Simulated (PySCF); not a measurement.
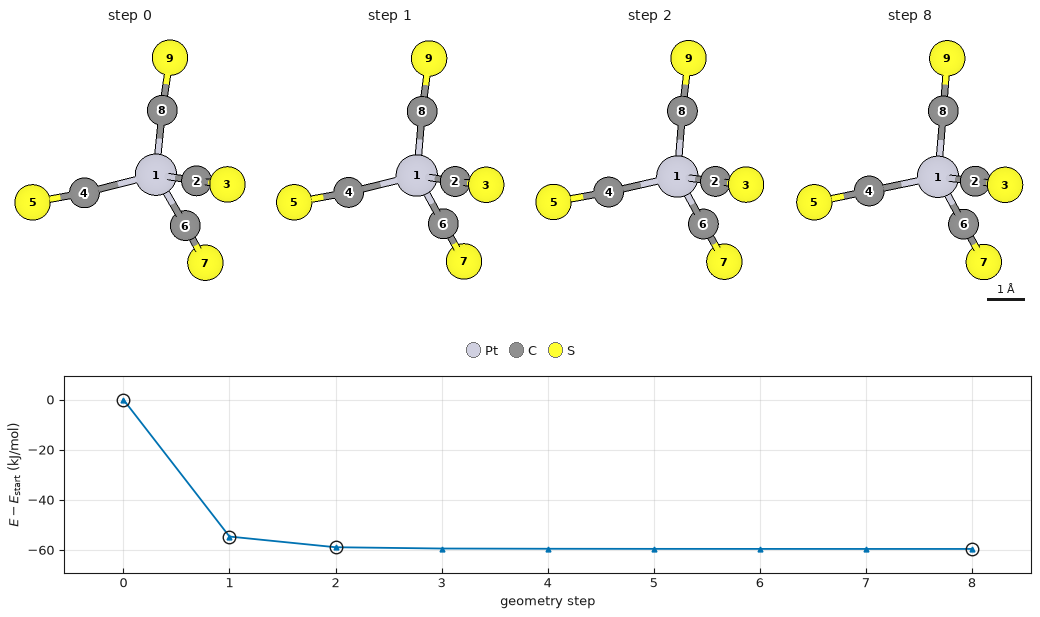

Frames of a relaxation of PtC4S4, marked on the history of the run. The picture is a ball-and-stick view, seen at a tilt.

The start comes from GFN2-xTB. Its atoms were then displaced at random by about 0.03 Å.

Method: PBE0-D3(BJ)/def2-SVP geometry optimisation, gas phase in PySCF 2.14.0, density-fitted response routines. 

Q: Describe the path.

A: The energy falls by 59.6 kJ/mol in 8 geometry steps. The atom that moves furthest after the best rigid fit is C4 (0.14 Å). Largest moves by element: C 0.14 Å, Pt 0.09 Å, S 0.08 Å. Some distances before and after: Pt1–C6 2.101 → 1.936 Å, C4–S5 1.447 → 1.544 Å, Pt1–C4 2.030 → 1.935 Å, C6–S7 1.503 → 1.545 Å. Bond angles that change, for instance: Pt1–C4–S5 176.1° → 179.9°, C2–Pt1–C6 105.6° → 109.2°, C4–Pt1–C8 112.1° → 109.0°. From step 0 to 1: C4 moves most (0.12 Å), energy −54.6 kJ/mol. From step 1 to 2: Pt1 moves most (0.04 Å), energy −4.26 kJ/mol. From step 2 to 8: S9 moves most (0.04 Å), energy −0.68 kJ/mol.

```
step  E − E(0), kJ/mol
   0              0.00
   1            -54.63
   2            -58.90
   3            -59.41
   4            -59.51
   5            -59.55
   6            -59.57
   7            -59.58
   8            -59.58
```

Cost: the PBE0-D3(BJ)/def2-SVP geometry optimisation behind this (9 atoms in its input) took 8.3 min on one thread of Intel Xeon at 2.5 GHz, with a peak memory of 0.71 GiB. The host was shared with other jobs.
